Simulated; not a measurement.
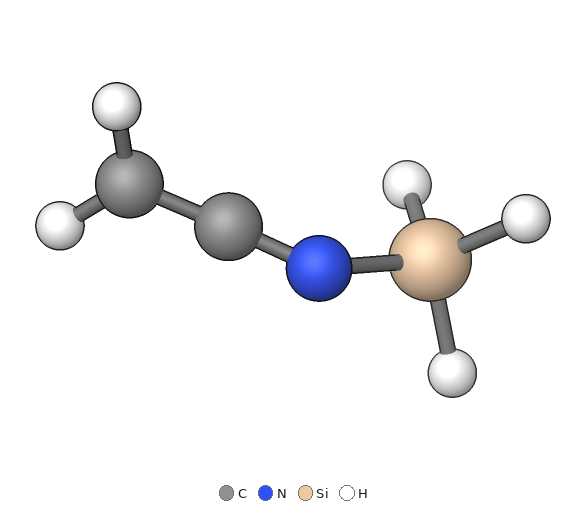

The geometry was computed by an optimisation with PBE0-D4/def2-TZVP. No frequency run is at hand to confirm it as a minimum. Level of theory: RKS PBE0-D4/def2-TZVPP.

Computed properties:

The species is C2H5NSi.
- HOMO energy (Kohn–Sham orbital): −6.53 eV
- LUMO energy (Kohn–Sham orbital): −0.55 eV
- HOMO–LUMO gap: 5.97 eV
- dispersion correction: −12.9 kJ/mol

Timing: the PBE0-D4/def2-TZVPP run behind this (9 atoms in its input) needed 2.9 s of wall time on 2 threads of Arm Neoverse V1. The host was shared, so the time is rough. The program was a development build.
